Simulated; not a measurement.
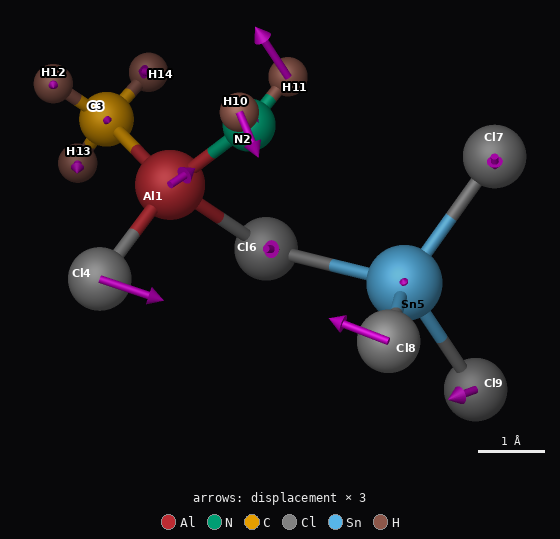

A constrained relaxation of CH5AlCl5NSn. The starting structure is drawn; purple arrows show the displacements, 3 times their true length. The two geometries are superimposed by the best rigid fit.

Style: ball-and-stick. Shown from a free direction.

The reaction that was planned forms Al1–Cl6, N2–Sn5 and breaks Al1–N2, Sn5–Cl6 (atoms numbered from 1 in input order).

Level of theory: RKS PBE0-D4/def2-SVP. (held fixed: the distance between atoms 1 (Al) and 6 (Cl), the distance between atoms 2 (N) and 5 (Sn), the distance between atoms 1 (Al) and 2 (N), the distance between atoms 5 (Sn) and 6 (Cl), counting from 1; force threshold 0.04 eV/Å; at most 150 steps)

Describe the change and its energy.

The largest moves after the best rigid fit, 0.35 Å, are those of Cl4 and H11. By element the largest moves are Cl 0.35 Å, H 0.35 Å, Al 0.19 Å, N 0.09 Å, C 0.03 Å, Sn 0.03 Å. Among the contacts that change: Al1–Cl4 2.038 → 2.146 Å, Al1–C3 2.039 → 1.956 Å, Sn5–Cl8 2.371 → 2.300 Å, Sn5–Cl7 2.370 → 2.307 Å. Bond angles that change, for instance: Cl4–Al1–Cl6 109.2° → 101.6°, N2–Al1–Cl4 116.3° → 108.7°, N2–Al1–Cl6 96.8° → 102.7°. Over 6 geometry steps the energy falls by 7.32 kcal/mol. The largest force component left free by the constraints goes from 2.3 to 0.02 eV/Å. The run took about 17 s of wall time on a shared GPU.

Hardware: one NVIDIA H100 GPU, with 4 threads of AMD EPYC 7R13. The host and GPU were shared, and the program was a development build.
